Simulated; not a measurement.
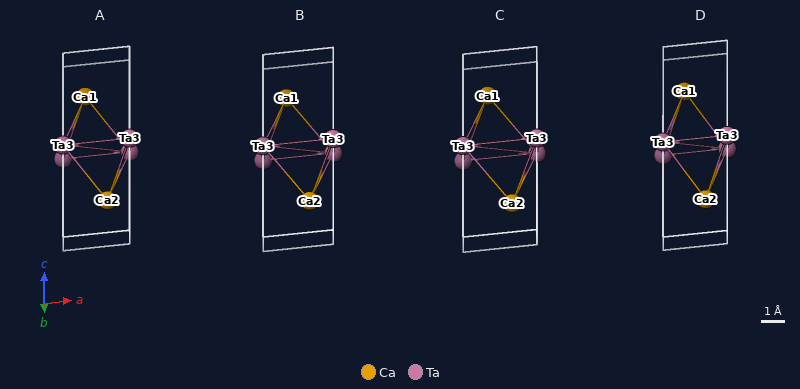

4 geometries from one relaxation of solid Ca$_{2}$Ta (a generated structure, set up in P-3m1) (coarse preliminary run), in shuffled order. A ball-and-stick model of the cell of the calculation, seen from a free direction.

Theory: DFT PBE, scalar-relativistic, plane waves, PAW. Settings: plane-wave cutoff 420 eV; k-point mesh 6 × 6 × 2; occupations gaussian; smearing width 0.1 eV; no spin polarisation; cell and atoms relaxed; force threshold 0.04 eV/Å; at most 70 steps.

Question: Put them in the order of the run, from the start to the converged end.

Answer: C, B, A, D. They are steps 0, 1, 2, 5, at +365 meV per atom, +151 meV per atom, +35.8 meV per atom relative to the last. The largest moves relative to the cell, 0.13 Å, are those of Ca1 and Ca2. Ca2 goes along +c. Ta stays in place. The drawn cell changes as follows: a = b 3.824 → 3.321 Å (−13.1 %), c 8.337 → 8.669 Å (+4.0 %); the volume changes by −21.6 %. Some distances before and after: Ta3–Ta3 3.824 → 3.321 Å, Ca1–Ca1 3.824 → 3.321 Å, Ca1–Ta3 3.431 → 3.234 Å, Ca1–Ca2 3.794 → 3.956 Å. The space group stays P-3m1 (No. 164). The energy falls by 365 meV per atom in 4 accepted moves (5 points after the start). Largest force component: 0.78 eV/Å at the start, 0.0033 eV/Å at the end. The pressure goes from −6.75 to −0.18 GPa. At 1 point the geometry stayed and the basis and grid were re-selected for the new cell (energy shift of 0.2 meV per atom at most each time).

Limits of the set-up: the k-point mesh is coarse for a cell with partly filled bands.

Cost: the PBE cell relaxation behind this (3 atoms in its input) took 22 s on one thread of Arm Neoverse N1, with a peak memory of 0.35 GiB. Command: `dft run input.yaml --threads 1 --pin off --max-ram 2560MiB --backend cpu --events-out ev --progress --plain --runs-dir out`. The host was shared, so the time is rough. The program was a development build.
